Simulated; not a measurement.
Single-point calculation of Si₂H₅O (charge −1)

The run: single-point calculation of Si₂H₅O, charge −1. Method and program: BLYP/def2-SVPD, RKS.

The geometry is that of the parent species in another charge or spin state. The geometry comes from this level: PBE0-D4/def2-TZVP.

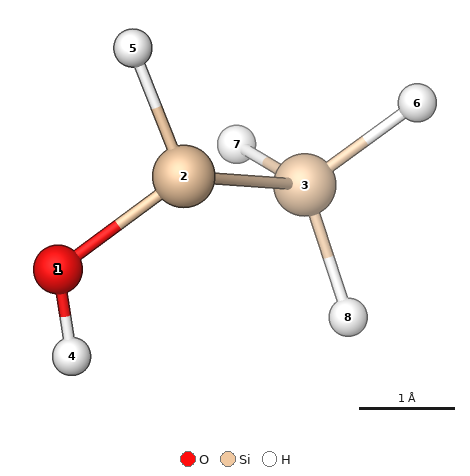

Fig. 1: The structure (ball-and-stick view, seen at a tilt; atoms are numbered from 1 in the order of the input).

**The input**
```yaml
crystal:
  periodic: [false, false, false]
  atoms:
    - symbol: O
      position_ang: [-0.929000, 0.938400, -1.717100]
    - symbol: Si
      position_ang: [0.090400, 1.134000, -0.425000]
    - symbol: Si
      position_ang: [0.314200, -0.774200, 0.917600]
    - symbol: H
      position_ang: [-1.805900, 0.598400, -1.530300]
    - symbol: H
      position_ang: [1.378700, 1.582300, -1.024400]
    - symbol: H
      position_ang: [1.190000, -0.426800, 2.069000]
    - symbol: H
      position_ang: [0.883900, -1.960400, 0.216700]
    - symbol: H
      position_ang: [-1.030200, -1.148700, 1.437600]
basis:
  gaussian:
    orbitals: def2-SVPD
accuracy: high
hamiltonian:
  xc: {name: BLYP}
output:
  orbitals: {seedname: orbitals}
total_charge: -1
```

Run as:
```bash
dft run input.yaml --threads 1 --pin off --max-ram 3480MiB --events-out events.jsonl --progress --plain --runs-dir runs
```

**The program's output**
```
Functional definition: BLYP
  name "BLYP"
  parameter beta = 0.0042
  parameter a = 0.04918
  parameter b = 0.132
  parameter c = 0.2533
  parameter d = 0.349
  exchange = b88_x(beta = beta)
  correlation = lyp_c(a = a, b = b, c = c, d = d)
2162 factors; integrals over basis functions are off by at most 3.6e-9 eV
mean field evaluation 1: about -17874.7359 eV, gradient 2.7e1 eV
mean field evaluation 2: about -17870.8485 eV, gradient 5.4e1 eV
mean field evaluation 4: about -17876.6653 eV, gradient 2.6e0 eV
mean field evaluation 8: about -17876.6895 eV, gradient 1.6e-1 eV
mean field evaluation 16: about -17876.6896 eV, gradient 9.6e-5 eV
mean field -17876.68963839 eV, -656.9562269553 hartree, gradient 7.6e-8 eV, S^2 0.000000; 1 other end points of the search recorded, 0 dependent functions left out
reference -17876.68969389 eV, -656.9562289950 hartree; 21, 21 occupied and 90, 90 virtual orbitals, 2162 factors
Total energy: -17876.68969389 eV, -656.9562289950 hartree
```

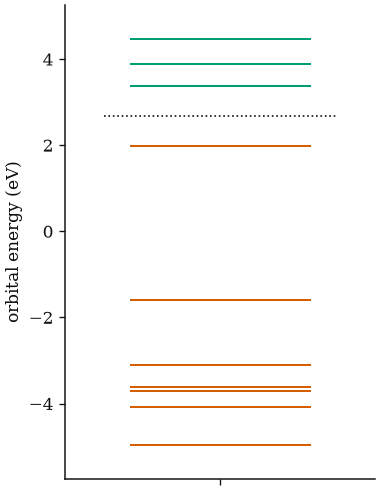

Fig. 2: Orbital energies near the frontier; the dotted line parts filled from empty levels, and levels within 0.02 eV of each other stand side by side. Highest filled 1.99 eV, lowest empty 3.39 eV, 1.40 eV apart.

**Key numbers**

| quantity | value |
| --- | --- |
| outcome | converged |
| total energy | −656.956229 hartree |
| basis functions | 111 |
| SCF solution under orbital rotations | stable |
| HOMO | 1.99 eV |
| LUMO | 3.39 eV |
| hardware | 1 thread of Arm Neoverse V2, 24 GiB of memory available, shared host |
| wall time | 8.1 s |
| peak memory | 0.29 GiB |
